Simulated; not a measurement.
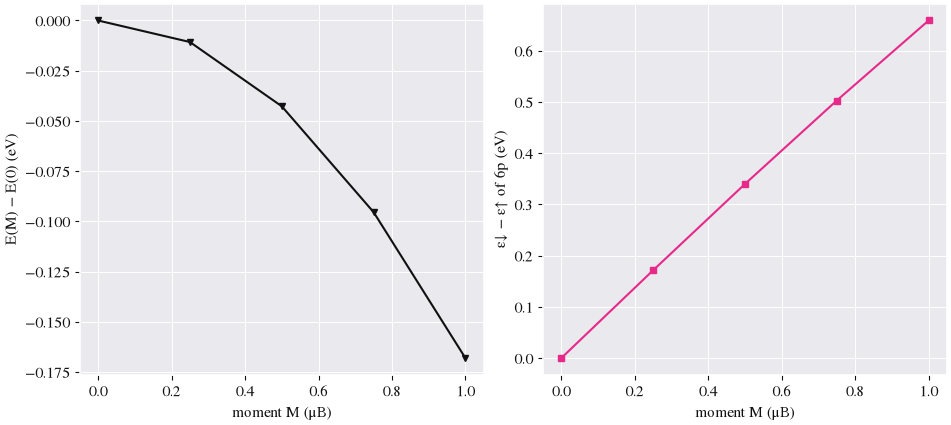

For Bi²⁺ in [Xe] 4f14 5d10 6s2 6p1, the spin moment of the 6p shell is fixed at a series of values. The calculation used the in-house radial solver at this level: scalar-relativistic Kohn-Sham, BLYP, spin-polarised, spherical densities, point nucleus. The plot shows the energy and the exchange splitting.

What is the spin-polarisation energy, and which exchange integral follows?

Answer. The energy falls with the moment, to −0.168 eV at M = 1 μB, the largest moment run; with one electron or hole in the shell the exact energy would hardly depend on M, so most of the fall is the functional's fractional-spin error. A fit E = −I M²/4 gives an exchange integral I of about 0.67 eV, and the exchange splitting grows nearly in proportion to M, to 0.659 eV (0.66 eV per μB).

Time and hardware: 5 timed runs behind this took 0.42 to 0.43 s of wall time each (median 0.42 s), on one thread (processor not recorded).
